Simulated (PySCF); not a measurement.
## Two runs on AlNH₄

System: AlNH₄.
Method of run 1: RKS PBE0-D4/def2-TZVPP, density fitting (PySCF 2.14.0).

The geometry comes from this level: PBE0-D4/def2-TZVP. Text and figures count atoms from 1; the logs count them from 0 in places.

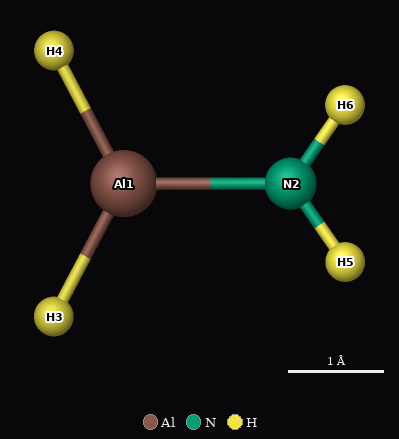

Fig. 1: The input geometry (ball-and-stick view, seen at a tilt; atoms are numbered from 1 in the order of the input). Sticks mark near contacts.

Input file, run 1:
```python
import json, numpy as np
from pyscf import gto, scf, dft, mp, cc
EV, BOHR = 27.211386245988, 0.529177210903
mol = gto.M(atom="""
Al -0.617160 -0.550263 0.219637
N -0.694934 0.908419 -0.773367
H -0.333400 -1.927837 -0.507898
H -0.836869 -0.395500 1.780229
H -0.571429 0.933754 -1.772723
H -0.867828 1.835726 -0.420117
""", basis="def2-tzvpp", charge=0, spin=0, max_memory=7225, verbose=0)
def mean_field(mol, dm=None):
    mf = dft.RKS(mol, xc="pbe0").density_fit()
    mf.conv_tol = 1e-9; mf.grids.level = 4
    mf.kernel(dm0=dm)
    if not mf.converged: mf = mf.newton().run(mf.mo_coeff, mf.mo_occ)
    assert mf.converged
    return mf
def d4(mol):
    from pyscf.dispersion.dftd4 import DFTD4Dispersion
    real = gto.M(atom=[(mol.atom_pure_symbol(i), mol.atom_coord(i)) for i in range(6)], unit='B', charge=mol.charge, spin=None, basis='def2-svp', verbose=0)
    r = DFTD4Dispersion(real, xc="pbe0", atm=True).get_dispersion(grad=True); return r["energy"], r["gradient"]
def energy_and_gradient(mol, dm=None):
    mf = mean_field(mol, dm); e, g = d4(mol)
    return mf, (mf.e_tot + e) * EV, (mf.nuc_grad_method().kernel()[:6] + g) * EV / BOHR
out = {}
mf = mean_field(mol); e = d4(mol)[0]
out.update(energy=(mf.e_tot + e) * EV, converged=True, dispersion=e * EV)
out['s2'] = mf.spin_square()[0]; out['nelec'] = mol.nelec
print(f"Total energy {out['energy']:.6f} eV, <S^2> {out['s2']:.4f}")
json.dump(out, open("out.json", "w"), default=float)
```

Command:
```bash
OMP_NUM_THREADS=4 python run.py
```

Hardware: 4 threads of Arm Neoverse V1, 23 GiB of memory available, shared host.

Output (run 1):
```
Total energy -8148.651408 eV, <S^2> 0.0000
```

The input of run 2 differs as follows (lines with − go, lines with + come):
```diff
-    mf = dft.RKS(mol, xc="pbe0").density_fit()
+    mf = dft.RKS(mol, xc="pbe").density_fit()
-    r = DFTD4Dispersion(real, xc="pbe0", atm=True).get_dispersion(grad=True); return r["energy"], r["gradient"]
+    r = DFTD4Dispersion(real, xc="pbe", atm=True).get_dispersion(grad=True); return r["energy"], r["gradient"]
```

Predict how the results change.

The total energies belong to different models, so their difference says nothing on which is more stable or more accurate. The functional changes from PBE0 to PBE.

Output (run 2):
```
Total energy -8147.862287 eV, <S^2> 0.0000
```

The two runs side by side:

```csv
quantity,run 1,run 2
outcome,converged,converged
total energy (hartree),−299.457416,−299.428416
basis functions,129,129
wall time (shared host),3.6 s,4.2 s
```
